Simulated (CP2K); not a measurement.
**Core excitations of 2-methylthiazole**

Aim: the absorption lines of gas-phase 2-methylthiazole (C K edge), atom by atom, and how they depend on functional, basis and the core-level correction.

Calculated with CP2K 2026.2; linear-response TDDFT with core-valence separation, all-electron GAPW.

## Step 1: The starting structure

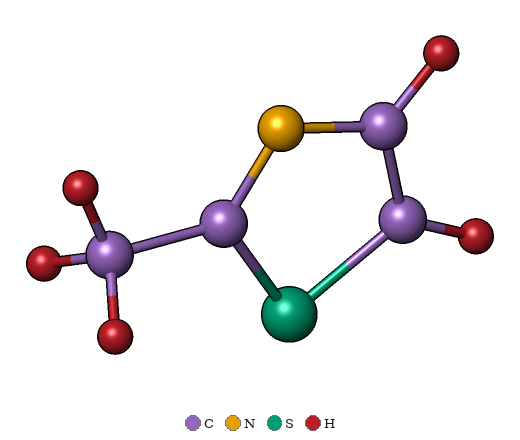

The cell as given, tilted (carbon purple, nitrogen orange, sulfur teal, hydrogen red).

Bond lengths: C1–C2 1.488 Å, C2–N3 1.316 Å, N3–C4 1.381 Å, C4–C5 1.377 Å, C2–S6 1.721 Å, C5–S6 1.713 Å, C1–H7 1.095 Å, C1–H8 1.095 Å, C1–H9 1.095 Å, C4–H10 1.083 Å, C5–H11 1.080 Å. Angles: C1–C2–N3 124.5°, C1–C2–S6 120.0°, N3–C2–S6 115.5°, C2–C1–H7 110.4°, C2–C1–H8 110.8°, C2–C1–H9 110.8°, H7–C1–H8 107.9°, H7–C1–H9 107.9°, H8–C1–H9 108.8°, C2–N3–C4 109.7°, N3–C4–C5 115.6°, N3–C4–H10 119.2°, C5–C4–H10 125.2°, C4–C5–S6 109.7°.

## Step 2: Relaxing the start structure

The start structure is a rough guess, built from the bonding pattern.

File run.inp:

```
&GLOBAL
  PROJECT mol
  RUN_TYPE GEO_OPT
  PRINT_LEVEL LOW
  PREFERRED_DIAG_LIBRARY SCALAPACK
&END GLOBAL
&MOTION
  &GEO_OPT
    OPTIMIZER BFGS
    MAX_ITER 60
    MAX_FORCE 6.0E-4
    MAX_DR 6.0E-3
    RMS_DR 3.0E-3
  &END GEO_OPT
&END MOTION
&FORCE_EVAL
  &DFT
    BASIS_SET_FILE_NAME BASIS_MOLOPT_UZH
    POTENTIAL_FILE_NAME POTENTIAL_UZH
    CHARGE 0
    &MGRID
      CUTOFF 320
      REL_CUTOFF 40
    &END MGRID
    &SCF
      EPS_SCF 1.0E-6
      MAX_SCF 60
    &END SCF
    &XC
      &XC_FUNCTIONAL PBE
      &END XC_FUNCTIONAL
    &END XC
  &END DFT
  &SUBSYS
    &CELL
      ABC 13 13 13
      PERIODIC XYZ
    &END CELL
    &TOPOLOGY
      &CENTER_COORDINATES
      &END CENTER_COORDINATES
    &END TOPOLOGY
    &COORD
      C     1.941300    0.007500    0.130200
      C     0.457100    0.008300    0.027200
      N    -0.321700   -0.952900    0.477000
      C    -1.641700   -0.638900    0.221300
      C    -1.854500    0.560500   -0.421800
      S    -0.352700    1.329400   -0.720800
      H     2.289300   -0.901900    0.630700
      H     2.291800    0.866600    0.711000
      H     2.400500    0.042100   -0.862800
      H    -2.418300   -1.328400    0.528800
      H    -2.791100    1.007700   -0.720800
    &END COORD
    &KIND C
      BASIS_SET TZV2P-MOLOPT-PBE-GTH-q4
      POTENTIAL GTH-PBE-q4
    &END KIND
    &KIND N
      BASIS_SET TZV2P-MOLOPT-PBE-GTH-q5
      POTENTIAL GTH-PBE-q5
    &END KIND
    &KIND S
      BASIS_SET TZV2P-MOLOPT-PBE-GTH-q6
      POTENTIAL GTH-PBE-q6
    &END KIND
    &KIND H
      BASIS_SET TZV2P-MOLOPT-PBE-GTH-q1
      POTENTIAL GTH-PBE-q1
    &END KIND
  &END SUBSYS
&END FORCE_EVAL
```

On the command line:

```console
> OMP_NUM_THREADS=2 cp2k.psmp -i run.inp -o run.out
```

Numbers of over 12 decimals in the logs are rounded to 6 here.

The log of the run:

```text
 [... set-up and first SCF ...]
    17 DIIS/Diag.  0.44E-06    1.3     0.00000064       -45.8679687030 -1.22E-12
  *** SCF run converged in    17 steps ***
  Electronic density on regular grids:        -32.0000000000       -0.0000000000
  Core density on regular grids:               31.9999999975       -0.0000000025
  Total charge density on r-space grids:       -0.0000000026
  Total charge density g-space grids:          -0.0000000026
  Overlap energy of the core charge distribution:               2.21318e-06
[...]
Total charge density on r-space grids:       -0.0000000023
  Total charge density g-space grids:          -0.0000000023
  Overlap energy of the core charge distribution:               2.08655e-06
  Self energy of the core charge distribution:               -109.378829
  Core Hamiltonian energy:                                     31.770040
  Hartree energy:                                              45.236751
  Exchange-correlation energy:                                -13.497016
  Total energy:                                               -45.869053
 ENERGY| Total FORCE_EVAL ( QS ) energy [hartree]            -45.869053
```

It took 4.5 min on 2 threads of Arm Neoverse V2, shared host; peak memory 1.2 GiB; 7.3 min of CPU time.

The optimisation converged. Bond lengths (Å): C1–C2 1.496, C2–N3 1.314, C2–S6 1.750, N3–C4 1.377, C4–C5 1.372, C5–S6 1.718, C–H 1.085 to 1.099.

## Step 3: C K edge, PBEh(45%), aug-cc-pVDZ

One atom of each bonding pattern is excited: C1 (bonded to C and 3 H), C2 (bonded to C, N and S), C4 (bonded to C, N and H) and C5 (bonded to C, S and H).

File run.inp:

```
&GLOBAL
  PROJECT mol
  RUN_TYPE ENERGY
  PRINT_LEVEL LOW
  PREFERRED_DIAG_LIBRARY SCALAPACK
&END GLOBAL
&FORCE_EVAL
  &DFT
    BASIS_SET_FILE_NAME EMSL_BASIS_SETS
    POTENTIAL_FILE_NAME POTENTIAL
    AUTO_BASIS RI_XAS MEDIUM
    CHARGE 0
    &MGRID
      CUTOFF 300
      REL_CUTOFF 50
      NGRIDS 5
    &END MGRID
    &QS
      METHOD GAPW
    &END QS
    &POISSON
      PERIODIC NONE
      PSOLVER WAVELET
    &END POISSON
    &SCF
      SCF_GUESS ATOMIC
      EPS_SCF 1.0E-07
      MAX_SCF 60
    &END SCF
    &XC
      &XC_FUNCTIONAL
        &HYB_GGA_XC_PBEH
          _BETA 0.45
        &END HYB_GGA_XC_PBEH
      &END XC_FUNCTIONAL
      &HF
        FRACTION 0.45
        &MEMORY
          MAX_MEMORY 4800
        &END MEMORY
      &END HF
    &END XC
    &XAS_TDP
      &DONOR_STATES
        DEFINE_EXCITED BY_INDEX
        ATOM_LIST 1 2 4 5
        STATE_TYPES 1s 1s 1s 1s
        N_SEARCH 10
        LOCALIZE
      &END DONOR_STATES
      TAMM_DANCOFF T
      N_EXCITED 30
      GRID C 150 200
      &KERNEL
        RI_REGION 3
        &XC_FUNCTIONAL
          &HYB_GGA_XC_PBEH
            _BETA 0.45
          &END HYB_GGA_XC_PBEH
        &END XC_FUNCTIONAL
        &EXACT_EXCHANGE
          FRACTION 0.45
        &END EXACT_EXCHANGE
      &END KERNEL
    &END XAS_TDP
    &LOCALIZE
    &END LOCALIZE
  &END DFT
  &SUBSYS
    &CELL
      ABC 14 14 14
      PERIODIC NONE
    &END CELL
    &TOPOLOGY
      &CENTER_COORDINATES
      &END CENTER_COORDINATES
    &END TOPOLOGY
    &COORD
      C     1.961940    0.013594    0.125668
      C     0.469396    0.025440    0.021007
      N    -0.314377   -0.921380    0.484379
      C    -1.638537   -0.635797    0.236723
      C    -1.883085    0.541303   -0.424291
      S    -0.395250    1.334848   -0.753481
      H     2.267997   -0.909669    0.630628
      H     2.335094    0.871102    0.703053
      H     2.436590    0.048029   -0.864857
      H    -2.404783   -1.334295    0.566225
      H    -2.834987    0.966825   -0.725056
    &END COORD
    &KIND C
      BASIS_SET aug-cc-pVDZ
      POTENTIAL ALL
    &END KIND
    &KIND N
      BASIS_SET aug-cc-pVDZ
      POTENTIAL ALL
    &END KIND
    &KIND S
      BASIS_SET aug-cc-pVDZ
      POTENTIAL ALL
    &END KIND
    &KIND H
      BASIS_SET aug-cc-pVDZ
      POTENTIAL ALL
    &END KIND
  &END SUBSYS
&END FORCE_EVAL
```

The log of the run:

```text
[banner, memory and clock lines left out]
 [... set-up lines ...]
 [... banner ...]
 TOTAL NUMBERS AND MAXIMUM NUMBERS
  Total number of            - Atomic kinds:                                   4
                             - Atoms:                                         11
                             - Shell sets:                                    73
                             - Shells:                                        81
                             - Primitive Cartesian functions:                144
                             - Cartesian basis functions:                    199
                             - Spherical basis functions:                    187
  Maximum angular momentum of the orbital basis functions:                     2
 SCF PARAMETERS         Density guess:                                    ATOMIC
                        max_scf:                                              60
                        max_scf_history:                                       0
                        max_diis:                                              4
                        eps_scf:                                        1.00E-07
                        eps_scf_history:                                0.00E+00
                        eps_diis:                                       1.00E-01
                        eps_eigval:                                     1.00E-05
                        level_shift [a.u.]:                             0.000000
                        Mixing method:                           DIRECT_P_MIXING
                        No outer SCF
 Extrapolation method: initial_guess
 Number of electrons:                                                         52
 Number of occupied orbitals:                                                 26
 Number of molecular orbitals:                                                26
 Number of orbital functions:                                                187
 Number of independent orbital functions:                                    187
 SCF WAVEFUNCTION OPTIMIZATION
  Step     Update method      Time    Convergence         Total energy    Change
     1 P_Mix/Diag. 0.40E+00   15.8     0.86530630      -609.8527107161 -6.10E+02
     2 P_Mix/Diag. 0.40E+00    3.5     0.50164083      -608.9213841396  9.31E-01
     3 P_Mix/Diag. 0.40E+00    3.4     0.30187179      -608.4972456276  4.24E-01
     4 P_Mix/Diag. 0.40E+00    3.3     0.17806394      -608.2930380077  2.04E-01
     5 P_Mix/Diag. 0.40E+00    3.3     0.10365015      -608.1891446568  1.04E-01
     6 P_Mix/Diag. 0.40E+00    3.3     0.05952129      -608.1337212425  5.54E-02
     7 DIIS/Diag.  0.25E-02    3.3     0.04188203      -608.1030431349  3.07E-02
     8 DIIS/Diag.  0.46E-03    3.3     0.00056991      -608.0609230912  4.21E-02
     9 DIIS/Diag.  0.57E-03    3.2     0.00094131      -608.0609216772  1.41E-06
    10 DIIS/Diag.  0.43E-03    3.3     0.00100508      -608.0609243568 -2.68E-06
    11 DIIS/Diag.  0.63E-04    3.4     0.00008026      -608.0609252934 -9.37E-07
    12 DIIS/Diag.  0.16E-04    3.3     0.00001266      -608.0609253074 -1.40E-08
    13 DIIS/Diag.  0.14E-04    3.3     0.00000514      -608.0609253080 -5.60E-10
    14 DIIS/Diag.  0.18E-05    3.3     0.00000294      -608.0609253082 -2.22E-10
    15 DIIS/Diag.  0.95E-06    3.3     0.00000070      -608.0609253082 -1.82E-11
    16 DIIS/Diag.  0.18E-06    3.3     0.00000015      -608.0609253082 -1.59E-12
    17 DIIS/Diag.  0.14E-06    3.2     0.00000015      -608.0609253082  2.27E-13
    18 DIIS/Diag.  0.38E-07    3.3     0.00000002      -608.0609253082 -1.14E-13
  *** SCF run converged in    18 steps ***
  Electronic density on regular grids:        -35.7410429775       16.2589570225
  Core density on regular grids:               52.0000000000       -0.0000000000
  Hard and soft densities (Lebedev):         -209.3412710520     -193.0823139800
  Total Rho_soft + Rho1_hard - Rho1_soft      -52.0000000495
  Total charge density (r-space):              -0.0000000495
  Total Rho_soft + Rho0_soft (g-space):         0.0000000621
  Overlap energy of the core charge distribution:               7.23586e-06
  Self energy of the core charge distribution:               -343.246425
  Core Hamiltonian energy:                                   -262.774220
  Hartree energy:                                             112.565141
  Exchange-correlation energy:                                 -9.889516
  Hartree-Fock Exchange energy:                               -24.349830
  GAPW| Exc from hard and soft atomic rho1:                   -21.570884
  GAPW| local Eh = 1 center integrals:                        -58.795198
  Total energy:                                              -608.060925
  !===========================================================================!
  !                              XAS TDP                                      !
  !    Starting TDDFPT driven X-rays absorption spectroscopy calculations     !
  !===========================================================================!
  # Create and initialize the XAS_TDP environment
 LOCALIZE| The spread relative to a set of orbitals is computed
 LOCALIZE| Orbitals to be localized: Those with index between          1 and       10
 LOCALIZE| Spread defined by the Berry phase operator
 LOCALIZE| Optimal unitary transformation generated by Jacobi algorithm
  XAS_TDP| Reference calculation: Restricted Closed-Shell Kohn-Sham
  XAS_TDP| Tamm-Dancoff Approximation (TDA): On
  XAS_TDP| Transition Dipole Representation: VELOCITY
  XAS_TDP| EPS_PGF_XAS: 1.0E-05 (= EPS_PGF_ORB)
  XAS_TDP| EPS_FILTER: 1.0E-10
  XAS_TDP| Radial Grid(s) Info: Kind,  na,  nr
                                   C, 150, 200
  XAS_TDP| RI Region's Radius:  3.00 Ang
  XAS_TDP| XC Kernel Functional(s) used for the kernel:
 [... set-up lines ...]
  XAS_TDP| Exact Exchange Kernel: Yes
  EXACT_EXCHANGE| Scale: 0.450
  EXACT_EXCHANGE| Potential : Coulomb
  EXACT_EXCHANGE| EPS_SCREENING: 1.0E-08
  XAS_TDP| Overlap matrix occupation:  1.00
  # Localizing core orbitals for better identification
    Spread Functional     sum_in -w_i ln(|z_in|^2)    sum_in w_i(1-|z_in|^2)
                          sum_in w_i(1-|z_in|^2)/n
    Initial Spread (Berry) :                 4.0868496334        4.0227860755
                                             0.4022786076
    Localization by iterative Jacobi rotation
    Localization  for spin   1 converged in   1787 iterations
    Spread Functional     sum_in -w_i ln(|z_in|^2)    sum_in w_i(1-|z_in|^2)
                          sum_in w_i(1-|z_in|^2)/n
    Total Spread (Berry) :                   1.2715264069        1.2696213705
                                             0.1269621371
  # Diagonalize localized MOs wrt the KS matrix in the subspace of each excited
    atom for better donor state identification.
  # Assign the relevant subset of the   10  lowest energy MOs to excited atoms
                    Associated    Associated        Distance to   MO spread (Ang^2)
  Spin  MO index    atom index     atom kind    MO center (Ang)   -w_i ln(|z_ij|^2)
     1         3             2             C          4.193E-05           2.755E-02
     1         4             5             C          3.694E-05           2.756E-02
     1         5             4             C          5.912E-05           2.757E-02
     1         6             1             C          1.755E-05           2.757E-02
  # Integrating the xc kernel on the atomic grids ...
      Excited atom, natoms in RI_REGION:
                 1                    7
                 2                    9
                 4                    7
                 5                    7
  # Computing the RI 3-center Coulomb integrals ...
  # Computing the RI 3-center Exchange integrals for batch    1(/   2) of 2 atoms of kind: C
  # Start of calculations for donor state of type 1s for atom   2 of kind C
    The following localized MO(s) have been associated with the donor state(s)
    based on the overlap with the components of a minimal STO basis:
                                             Spin   MO index     overlap(sum)
                                                1          3          0.99259
    The next best overlap for spin 1 is 0.00000 for MO with index    1
    Mulliken population analysis retricted to the associated MO(s) yields:
                                                  Spin  MO index     charge
                                                     1         3      0.992
    Calculations done:
    First singlet XAS excitation energy (eV):                282.328892
  # Start of calculations for donor state of type 1s for atom   4 of kind C
    The following localized MO(s) have been associated with the donor state(s)
    based on the overlap with the components of a minimal STO basis:
                                             Spin   MO index     overlap(sum)
                                                1          5          0.98980
    The next best overlap for spin 1 is 0.00000 for MO with index    1
    Mulliken population analysis retricted to the associated MO(s) yields:
                                                  Spin  MO index     charge
                                                     1         5      0.989
    Calculations done:
    First singlet XAS excitation energy (eV):                282.186413
  # Computing the RI 3-center Exchange integrals for batch    2(/   2) of 2 atoms of kind: C
  # Start of calculations for donor state of type 1s for atom   1 of kind C
    The following localized MO(s) have been associated with the donor state(s)
    based on the overlap with the components of a minimal STO basis:
                                             Spin   MO index     overlap(sum)
                                                1          6          0.99090
    The next best overlap for spin 1 is 0.00000 for MO with index    1
    Mulliken population analysis retricted to the associated MO(s) yields:
                                                  Spin  MO index     charge
                                                     1         6      0.991
    Calculations done:
    First singlet XAS excitation energy (eV):                283.291774
  # Start of calculations for donor state of type 1s for atom   5 of kind C
    The following localized MO(s) have been associated with the donor state(s)
    based on the overlap with the components of a minimal STO basis:
                                             Spin   MO index     overlap(sum)
                                                1          4          0.98681
    The next best overlap for spin 1 is 0.00000 for MO with index    1
    Mulliken population analysis retricted to the associated MO(s) yields:
                                                  Spin  MO index     charge
                                                     1         4      0.986
    Calculations done:
    First singlet XAS excitation energy (eV):                281.897399
  !===========================================================================!
  !     End of TDDFPT driven X-rays absorption spectroscopy calculations      !
  !===========================================================================!
 ENERGY| Total FORCE_EVAL ( QS ) energy [hartree]           -608.060925
```

Elapsed: 90 s, on 2 threads; peak memory 2.2 GiB.

187 basis functions. The leading line of an atom is its first one with 35 % of the strongest within 2.5 eV of its lowest line over the strength cut. The first lines with a strength over 0.0015, states within 0.01 eV together:

```
                     atom  energy (eV)  states  strength, one atom
 C1 (bonded to C and 3 H)       284.10       1              0.0064
                                284.87       1              0.0127
                                285.13       1              0.0215
                                285.24       1              0.0110
                                285.91       1              0.0016
                                286.43       1              0.0042
                                286.84       1              0.0086
C2 (bonded to C, N and S)       282.33       1              0.0587
                                285.12       1              0.0387
                                287.05       1              0.0023
                                287.49       1              0.0025
                                287.80       1              0.0045
                                288.66       1              0.0064
                                288.88       1              0.0072
C4 (bonded to C, N and H)       282.19       1              0.0496
                                284.39       1              0.0080
                                285.06       1              0.0113
                                285.34       1              0.0062
                                285.86       1              0.0016
                                286.56       1              0.0020
                                286.62       1              0.0030
C5 (bonded to C, S and H)       281.90       1              0.0480
                                284.11       1              0.0319
                                284.94       1              0.0132
                                286.03       1              0.0053
                                286.55       1              0.0017
                                286.70       1              0.0018
                                287.06       2              0.0033
```

On this uncorrected scale the thresholds (GW2X ionisation energy less its shift, from the run below) lie at C1 286.3, C2 288.0, C4 286.9 and C5 286.9 eV; lines above them are discretised continuum.

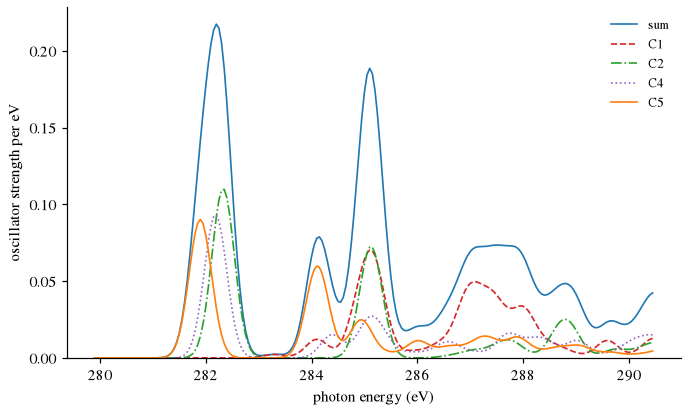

The C K spectrum of all atoms, Gaussian full width 0.5 eV.

(Continued in part 2 of 3.)

[Banner, clock and machine lines of the logs are left out without a mark of their own.]

[Logs are printed without paths, hosts, clocks, repeated set-up lines and the standing remarks that a program may print on its own settings, such as how far it seeks lower states.]

[Hosts, paths, dates, database ids (printed as entryN), source tags and the programs' standing remarks are cut or masked in the printed files.]
